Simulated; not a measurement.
**H$_{2}$OSSe: density, localisation and related maps**

Input file:

```
crystal:
  periodic: [false, false, false]
  atoms:
    - { symbol: S, position_ang: [-1.03214, -1.2287, 0.20709] }
    - { symbol: O, position_ang: [-0.13919, -0.05069, 0.88704] }
    - { symbol: Se, position_ang: [1.61842, 0.40301, 0.33603] }
    - { symbol: H, position_ang: [-1.59239, -0.50063, -0.78656] }
    - { symbol: H, position_ang: [2.23819, -0.53313, 1.26969] }
basis:
  gaussian: { orbitals: def2-SVP }
hamiltonian:
  xc: b3lyp
  dispersion: d4
relax:
  f_tol: 0.015
  max_steps: 40
output:
  orbitals: {}
```

Run with:

```sh
dft run input.yaml --threads 1 --pin off --max-ram 2048MiB --backend cpu --events-out ev --progress --plain --runs-dir out
```

The fields are those of the relaxed geometry.

These are results of RKS B3LYP-D4/def2-SVP, not measurements.

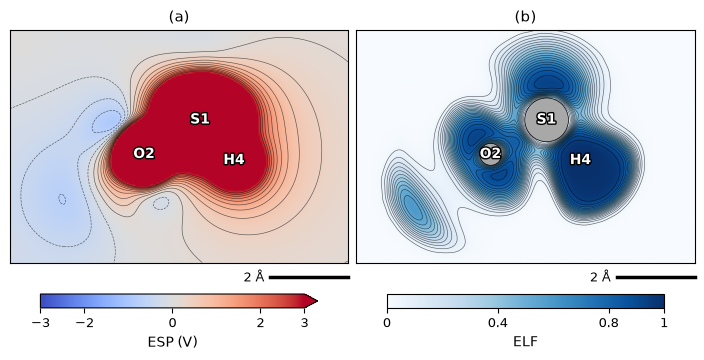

Figure 1. (a) electrostatic potential; (b) ELF on the plane of atoms O2, S1 and H4. Grey discs cover the atomic cores in the ELF map.

> Read the bonding off the picture.

- The section cuts through S, O and H sites.
- S–O (1.69 Å): the ELF peaks at about 0.80 between the atoms, as expected for a polar covalent bond.
- S–H (1.36 Å): the ELF climbs to about 1 towards the hydrogen, as it does in any bond to H.
- The ELF also peaks beside O2 and S1, away from the bonds: lone-pair regions.
- In this plane, outside the dense part of the molecule, the potential is most negative (−0.9 V) near O2.

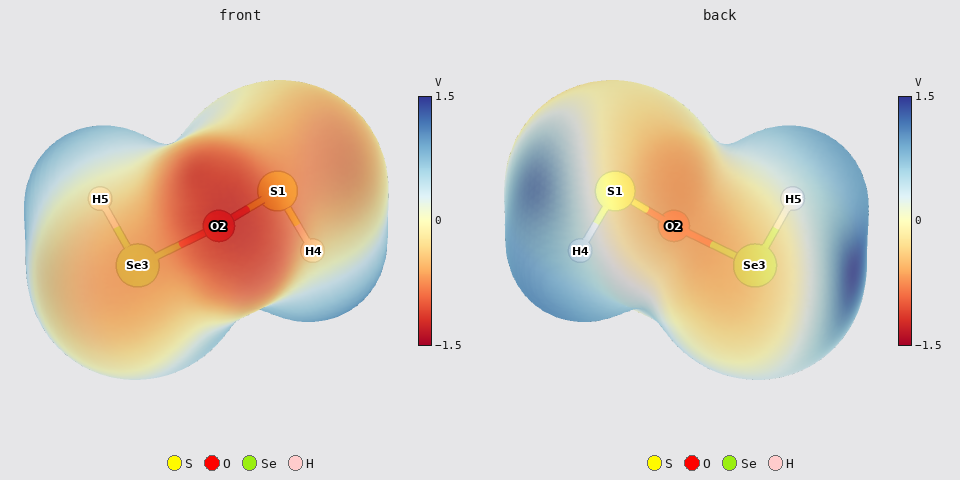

Figure 2. The molecular electrostatic potential painted on the density surface at 0.001 e/bohr³, seen from the front and from behind; red is negative and blue positive.

> Which sites attract a positive test charge, and which a negative one?

A positive charge is drawn to the negative regions and a negative charge to the positive ones. The most negative region (about −1.3 V) lies over O2, the most positive (about +1.4 V) over Se3. O2 is a likely acceptor of a hydrogen bond.

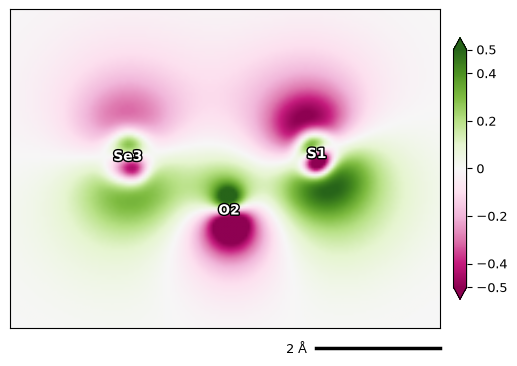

Figure 3. The HOMO−1 on the plane of atoms S1, O2 and Se3 (values in Å⁻³ᐟ²; the overall sign is arbitrary).

> Describe this orbital and give its energy.

It lies mainly on S1 (about 50 %), Se3 (about 30 %) and O2 (about 15 %). Its energy is −6.72 eV.

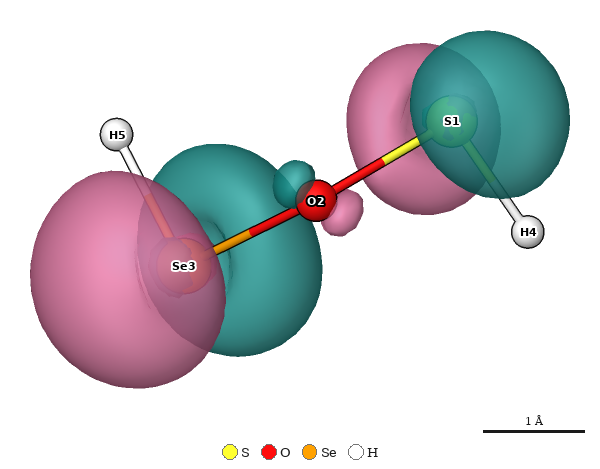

Figure 4. One frontier orbital at ±0.15 Å⁻³ᐟ² (teal and pink are the two phases), seen across its widest extent.

> Which orbital is it: HOMO or LUMO?

The HOMO, at −6.54 eV. By Hirshfeld shares it lies mainly on Se3 (about 65 %) and S1 (about 30 %).

Timing: the B3LYP-D4/def2-SVP relaxation behind this (5 atoms in its input) needed 19 s of wall time on one thread of Arm Neoverse V2, with a peak memory of 0.14 GiB. The host was shared, and the program was a development build.
